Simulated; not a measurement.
## H_i (bond centre, by O) in Cu2O (Pn-3m), charge 0

Aim: the structure, spin and electronic states of H_i (bond centre, by O) in Cu2O (Pn-3m) with charge 0. The model is a cell of 96 host atoms with 1 H put in.

Program: an electronic-structure code. Level of theory: plane-wave PAW DFT, PBEsol; relaxation and single points of a defect supercell. Results are calculated unless marked as measured.

In doubt: warnings of the run leave room for a lower electronic state (step 2), so energies may not be the lowest and differences between runs may mislead.

## (1) Starting point

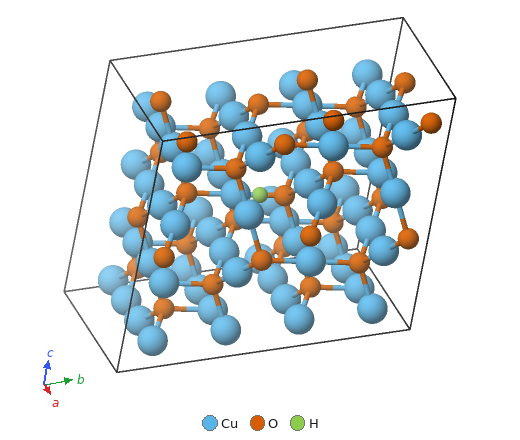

The starting structure, seen slightly off an axis (copper blue, oxygen orange, hydrogen green). Bonds to atoms that aren't drawn are left out.

The cell holds 97 atoms: 64 Cu, 32 O and 1 H. Cell: a = 11.942 Å, b = 11.942 Å, c = 11.942 Å, α = 60.0°, β = 60.0°, γ = 60.0°. It derives from Cu2O (space group Pn-3m). Nearest the centre at fractional (0.531, 0.406, 0.531): H97 at 0.00 Å, O93 at 0.91 Å, Cu65 at 0.91 Å, Cu44 at 2.30 Å, Cu75 at 2.30 Å, Cu85 at 2.30 Å, O71 at 2.74 Å, Cu55 at 3.12 Å.

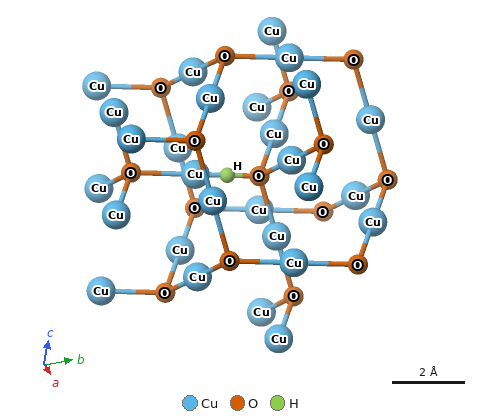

The atoms within 5 Å of the centre.

The host's dielectric constants go in as inputs: 9.75 for the electrons alone, 10.68 with the ions, computed on the host (DFPT, PBEsol).

The cell's shortest repeat is 11.9 Å.

The total moment is held at 1 μB.

## (2) Relaxing the atoms, PBEsol

Random displacements of about 0.05 Å break the site symmetry at the start, so that the relaxation can reach a distorted minimum if there is one. Forces are taken at one point at (¼, ¼, ¼). The electron count is odd, so at least one spin is unpaired; this run locks the moment at 1 μB.

File q0_M1.relax/input.yaml:

```yaml
crystal:
  lattice:
    - [0.0, 4.2221223, 4.2221223]
    - [4.2221223, 0.0, 4.2221223]
    - [4.2221223, 4.2221223, 0.0]
  atoms:
    - { symbol: Cu, position: [0.125, 0.125, 0.125] }
    - { symbol: Cu, position: [0.625, 0.625, 0.625] }
    - { symbol: Cu, position: [0.125, 0.125, 0.625] }
    - { symbol: Cu, position: [0.625, 0.625, 0.125] }
    - { symbol: Cu, position: [0.125, 0.625, 0.125] }
    - { symbol: Cu, position: [0.625, 0.125, 0.625] }
    - { symbol: Cu, position: [0.125, 0.625, 0.625] }
    - { symbol: Cu, position: [0.625, 0.125, 0.125] }
    - { symbol: O, position: [0.0, 0.0, 0.0] }
    - { symbol: O, position: [0.5, 0.5, 0.5] }
    - { symbol: O, position: [0.25, 0.25, 0.25] }
    - { symbol: O, position: [0.75, 0.75, 0.75] }
  supercell: [2, 2, 2]
  defects:
    - { interstitial: { symbol: H, position: [0.53125, 0.40625, 0.53125] } }
basis:
  ecutwfc: 420
  xc_grid: 2
hamiltonian:
  xc: pbesol
  pseudopotentials: { kind: paw, paw: { folder: soft_1 }, xc_functional: pbe }
kpoints:
  mp_grid: { grid: [1, 1, 1], shift: [0.25, 0.25, 0.25] }
magnetization:
  spin_polarized: true
  initial_magnetization: 1
  spin_locking: { lock_magnetization: hard }
scf:
  occupations: { method: fixed }
  max_iter: 60
output:
  forces: true
  charged_corrections: { epsilon: 9.75, static_epsilon: 10.68 }
relax:
  f_tol: 0.02
  max_steps: 80
  random_displacement: { amplitude: 0.05, seed: 1771 }
checkpoint:
  write: "../q0_M1.relax.run"
  compress: false
  write_wavefunctions: true
  write_every: 100000
```

Command:

```sh
> dft run input.yaml --threads 32 --pin off --max-ram 56524MiB --backend cuda --events-out ev --progress --plain --runs-dir out --max-vram 78GiB
```

The program printed:

```text
[... repeated set-up lines and file paths are left out, and long positions are rounded to six places ...]
Engine: dft, aarch64-unknown-linux-gnu
[...]
Pseudopotential: Cu, paw, valence charge 19, recommended cutoff 420 eV (normal), soft_1/Cu.paw
Pseudopotential: O, paw, valence charge 6, recommended cutoff 420 eV (normal), soft_1/O.paw
Pseudopotential: H, paw, valence charge 1, recommended cutoff 420 eV (normal), soft_1/H.paw
Functional definition: PBEsol
[...]
Crystal: 97 atoms, lattice volume = 1204.238 Å³
Basis set: ecut = 420 eV, 23505 PW (Γ), exchange–correlation on 160×160×160 points (8 copies of the dense FFT grid, shifted against one another)
Bands: 846, of which v1, the nominal top of the filled ones, is band 705 counted from 1 (704 counted from 0)
[...]
SCF 1 converged in 15 iterations: F = -439586.336280 eV  dr2 = 3.70e-6
[...]
relax step   1: F+E_penalty+E_count = -439586.33628009 eV  Δ(F+E_penalty+E_count) = +0.000e0 eV  max|allowed force component| = 2.628e1 eV/Å  Δτ_max = 0.0000 Å  (15 SCF iters, dr2 threshold 1.00e-5 eV [...]
[... the SCF cycles and remarks between the steps are left out from here to the last step ...]
relax step   8: F+E_penalty+E_count = -439597.24461258 eV  Δ(F+E_penalty+E_count) = -2.715e-2 eV  max|allowed force component| = 9.340e-2 eV/Å  Δτ_max = 0.1000 Å  (9 SCF iters, dr2 threshold 5.10e-6 e [...]
relax step  10: F+E_penalty+E_count = -439597.28300913 eV  Δ(F+E_penalty+E_count) = -2.085e-2 eV  max|allowed force component| = 2.915e-1 eV/Å  Δτ_max = 0.0950 Å  (11 SCF iters, dr2 threshold 3.24e-6  [...]
[...]
relax step  22: F+E_penalty+E_count = -439597.58900994 eV  Δ(F+E_penalty+E_count) = -3.054e-7 eV  max|allowed force component| = 1.211e-2 eV/Å  Δτ_max = 0.0000 Å  (5 SCF iters, accepted)
[...]
```

Run time: 55 s. Hardware: 1 × NVIDIA GB200 with 32 threads of Arm Neoverse V2, shared host; peak memory 3.7 GiB.

Step by step:

```csv
step,energy less that of the first step (eV),largest force component (eV/Å)
1,0.0000,26.2802
2,-6.0862,10.8657
3,-9.2889,5.8378
4,-10.3765,1.9012
5,-10.6969,1.1344
6,-10.5872,0.8470
7,-10.8812,0.2846
8,-10.9083,0.0934
9,-10.9259,0.1736
10,-10.9467,0.2915
11,-11.0075,0.4021
12,-11.0725,0.4376
13,-11.1205,0.4266
14,-11.1394,0.5009
15,-11.1990,0.4152
16,-11.2277,0.1656
17,-11.2094,0.1786
18,-11.2464,0.1299
19,-11.2499,0.0480
20,-11.2515,0.1287
21,-11.2527,0.0122
22,-11.2527,0.0121
```

Relaxation steps 6, 17 were tried and not accepted.

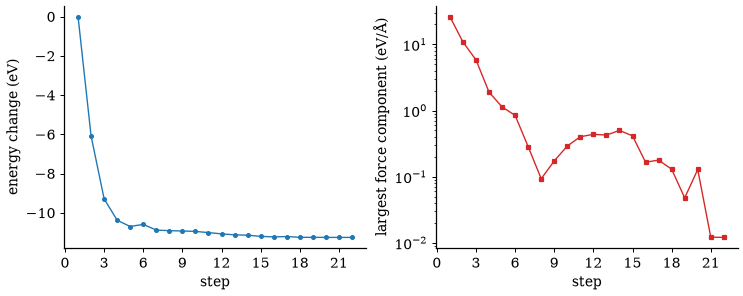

Energy and largest force along the relaxation.

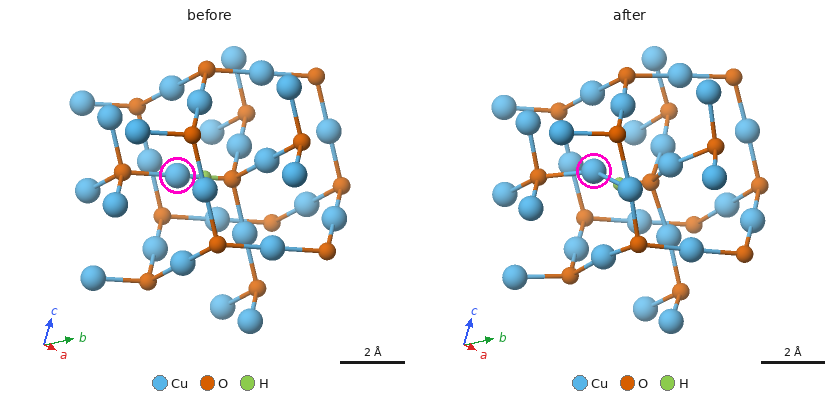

Before and after: the atoms that start within 5 Å of the centre. Cu65, which moves most, is ringed if it is among them.

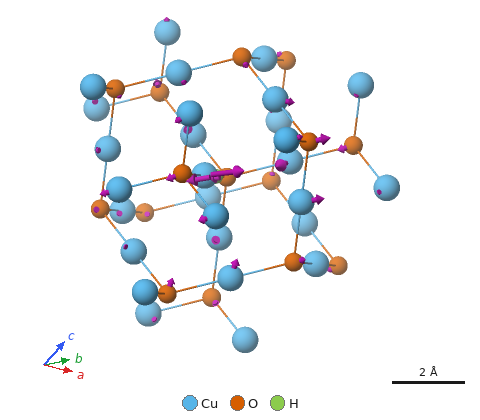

Displacements in the relaxation from the typed sites near the centre, exaggerated, the mean shift taken out; the longest in the cell stands for 1.07 Å.

The atoms that moved most (Å, from the sites as typed, ahead of the random displacement, the mean shift of all atoms taken out):

```csv
atom,dx,dy,dz,length
Cu65,-0.010,1.036,0.250,1.066
H97,-0.195,-0.493,-0.289,0.603
Cu85,-0.402,0.263,-0.268,0.550
O70,0.142,0.266,0.187,0.355
Cu62,0.177,0.268,0.123,0.344
O72,0.205,0.251,0.098,0.338
Cu64,0.132,0.205,0.181,0.304
O93,-0.046,-0.262,-0.141,0.301
```

The largest force component ends at 0.0121 eV/Å, within the tolerance of 0.02 eV/Å. The energy fell by 11.25 eV, counted from the randomly displaced start.

Neighbours of H97 at the end:

```csv
atom,distance (Å)
O93,1.002
Cu65,2.085
Cu44,2.328
Cu75,2.333
Cu85,2.473
Cu16,2.693
Cu55,2.693
O71,2.898
O12,2.931
```

## (3) Levels and charges at this geometry

The relaxed structure is kept and the sampling changed to a 2×2×2 shifted mesh. This run also reports how far each state near the gap is spread, and the spin density at the nuclei.

The sampling is now a 2×2×2 shifted mesh.

File q0_M1.point/input.yaml:

```yaml
crystal:
  checkpoint: "../q0_M1.relax.run"
  host: checkpoint
basis:
  ecutwfc: 420
  xc_grid: 2
hamiltonian:
  xc: pbesol
  pseudopotentials: { kind: paw, paw: { folder: soft_1 }, xc_functional: pbe }
kpoints:
  mp_grid: { grid: [2, 2, 2], shift: [0.5, 0.5, 0.5] }
magnetization:
  spin_polarized: true
  initial_magnetization: 1
  spin_locking: { lock_magnetization: hard }
scf:
  occupations: { method: fermi_dirac, width: 0.01 }
  max_iter: 60
output:
  forces: true
  eigenvalues: true
  charged_corrections:
    epsilon: 9.75
    static_epsilon: 10.68
    defect_position: [0.53125, 0.40625, 0.53125]
  eigenstates: { localisation: true }
  populations: true
  efg: {}
checkpoint:
  read: "../q0_M1.relax.run"
  write: "../q0_M1.point.run"
  compress: false
  write_wavefunctions: false
  write_every: 100000
```

The program printed:

```text
crystal.checkpoint: the structure is that of <dir>, a `relax` run, at its step 22: its result, under pbesol at a charge of 0 e; 97 atoms read, 0 with a starting moment; crystal.structure_sha256 for th [...]
[...]
Crystal: 97 atoms, lattice volume = 1204.238 Å³
Basis set: ecut = 420 eV, 23505 PW (Γ), exchange–correlation on 160×160×160 points (8 copies of the dense FFT grid, shifted against one another)
[...]
spin=Collinear: Resta preconditioning applied to the charge; magnetization (m = ρ↑ − ρ↓) channel mixes plain (no charge-response kernel on spin).
SCF iter   2: F=—  HF=-439597.774815 eV  |F-HF|=—  |Δ(HF+E_count)|=   5.19e-3  Δρ=4.90e-4 (↑4.90e-4 ↓4.84e-4)  dr2=7.47e-3  dr2_m=1.83e-3  M=1.000 μB ∫|m|=1.102 μB  β_m=0.38  ethr=2.33e-6  ⟨swp⟩=2.0   [...]
[...]
SCF iter   4: F=—  HF=-439597.789972 eV  |F-HF|=—  |Δ(HF+E_count)|=   7.38e-3  Δρ=1.44e-4 (↑8.92e-5 ↓1.44e-4)  dr2=5.13e-4  dr2_m=3.48e-5  M=1.000 μB ∫|m|=1.097 μB  β_m=0.42  ethr=4.94e-7  ⟨swp⟩=2.0   [...]
[...]
SCF 1 converged in 15 iterations: F = -439597.775131 eV  dr2 = 2.02e-8
[...]
SCF converged after 15 iterations
[...]
--- Löwdin populations: 97 sites ---
[...]
spilling = 0.004625 (of n_electrons = 1409.000000)
[...]
```

It took 16 s on 1 × NVIDIA GB200 with 32 threads; peak memory 4.7 GiB; 4 min of CPU time.

Under PBEsol at a 2×2×2 shifted mesh the largest force component on this structure is 0.12 eV/Å, so it isn't at rest in these settings.

States next to the filling edge at the first k-point, on the run's own zero (eigenstates.tsv). The participation number counts the atoms that a state is spread over, of 97; bands count from 0.

```csv
spin,band,energy (eV),occupation,participation,largest share on,share
down,698,10.667,1.00,55.5,Cu61,0.04
down,699,10.673,1.00,57.5,Cu90,0.04
down,700,10.737,1.00,69.9,Cu86,0.03
down,701,10.752,1.00,67.4,Cu89,0.03
down,702,10.765,1.00,61.2,Cu64,0.04
down,703,10.981,1.00,67.8,Cu61,0.03
down,704,11.542,0.00,45.4,Cu64,0.06
down,705,12.050,0.00,46.4,Cu65,0.07
down,706,12.450,0.00,88.0,Cu75,0.02
down,707,12.505,0.00,82.2,Cu79,0.02
down,708,12.603,0.00,80.0,Cu77,0.02
up,699,10.656,1.00,46.4,Cu61,0.06
up,700,10.727,1.00,66.0,Cu86,0.04
up,701,10.741,1.00,67.4,Cu89,0.03
up,702,10.747,1.00,68.6,Cu91,0.03
up,703,10.970,1.00,67.2,Cu61,0.03
up,704,11.450,1.00,34.6,Cu85,0.08
up,705,11.990,0.00,56.8,Cu65,0.06
up,706,12.436,0.00,88.0,Cu75,0.02
up,707,12.495,0.00,82.0,Cu65,0.02
up,708,12.587,0.00,80.1,Cu77,0.02
up,709,12.626,0.00,61.9,Cu66,0.04
```

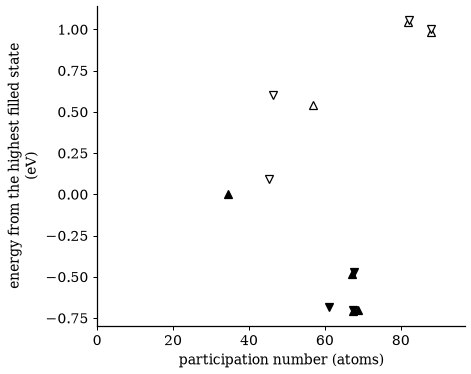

States next to the filling edge at the first k-point: energy against spread. Filled marks are occupied, open marks empty; triangles up and down are the spins.

The largest moments in the atoms' spheres: Cu64 0.11, Cu67 0.09, Cu85 0.07, Cu50 0.04, O70 0.04, O60 0.03 μB.

Contact couplings A = (2/3) μ0 ge μB gN μN ρs / (2S h), for each element's most abundant magnetic isotope:

```csv
atom,isotope,distance from the centre (Å),contact spin density (e/Å³),A (MHz)
Cu65,63Cu,1.67,4.95,869.8
Cu85,63Cu,1.94,1.50,263.6
O93,17O,1.01,1.27,-114.0
Cu64,63Cu,3.37,-0.454,-79.8
O70,17O,4.08,0.839,-75.4
Cu62,63Cu,5.58,0.420,73.9
Cu7,63Cu,5.33,0.410,72.1
Cu67,63Cu,3.23,-0.382,-67.2
O60,17O,3.55,0.697,-62.6
Cu44,63Cu,2.54,0.351,61.7
```

## (4) Results

```json
{
  "charge": "0",
  "total moment": "1.00 μB, locked in the input",
  "energy gained in the first finished relaxation of this state as set up": "11.25 eV, from the start as set up",
  "largest displacement from the places given at the start": "1.07 Å",
  "neighbours of H97": "O 1.00, Cu 2.09, Cu 2.33, Cu 2.33, Cu 2.47, Cu 2.69, Cu 2.69 Å",
  "states at the filling edge": "highest filled above lowest empty",
  "largest moment in an atom's sphere": "0.11 μB on Cu64"
}
```

In words: At charge 0 the cell relaxes by 11.25 eV from its start (a figure that depends in part on that start) in its first finished relaxation; after the last one (PBEsol) atoms stand up to 1.07 Å from the places given at the start. The energy fell by 11.253 eV from the randomly displaced start; against the sites as typed, Cu65 ends farthest off, by 1.07 Å, once the mean shift is taken out. H97 ends 0.61 Å from where it was put, so the defect's name tells the start alone. Under PBEsol at a 2×2×2 shifted mesh, the highest filled level lies above the lowest empty one, over k-points or spin channels, under a smearing of 0.01 eV. Limits: PBEsol makes the gap too small and tends to spread out bound carriers; force components of up to 0.12 eV/Å remain in a run at the final settings.

[Logs are printed without paths, hosts, clocks, repeated set-up lines and the standing remarks that a program may print on its own settings, such as how far it seeks lower states.]

[Hosts, paths, dates, database ids (printed as entryN), source tags and the programs' standing remarks are cut or masked in the printed files.]

[A defect's name tells the site on which it was built; relaxed atoms can leave that site.]

[For some hosts the program warned that the k-mesh of the response run may be too coarse for force constants and the static dielectric constant; such warnings are not shown here.]
